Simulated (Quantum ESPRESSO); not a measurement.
# InS: electron bands

A single layer of InS with a hexagonal cell, 5.2 Å from its lowest to its highest nuclei, with a = 3.924 Å in the plane. The bands below were computed with PBE in Quantum ESPRESSO (a plane-wave cutoff of 1088 eV). Dots are the computed points. Zero is the top of the valence band.

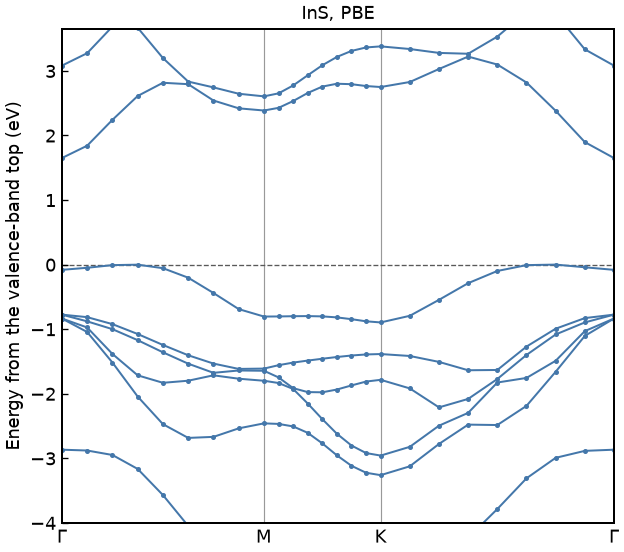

**Where on the path does the valence band peak?** Between Γ and K (about 25 % of the way from Γ). Another maximum, between Γ and M (about 38 % of the way from Γ), lies only 1 meV lower.

**Where does the lowest empty state lie?** At Γ.

**Is the gap on this path direct, and how large is it?** Indirect, 1.65 eV; the smallest vertical gap is 1.73 eV.

PBE as a rule gives too small a gap, so the measured one is probably larger. Spin–orbit coupling is left out.

Wall times in the study that this comes from, which may hold more runs than are used here (Quantum ESPRESSO's pw.x, PBE, InS, 4 atoms, cutoff 80 Ry), all on 8 MPI ranks of AMD EPYC 7B13 (Zen 3), shared host:

| run | k-mesh | wall time |
| --- | --- | --- |
| SCF | 9×9×1 | 26 s |
| bands at fixed density | – | 14 s |

Each time is that of one step. Some steps read the files of earlier runs, which need not all be listed here.

[This study's Quantum ESPRESSO runs used version 7.5.]
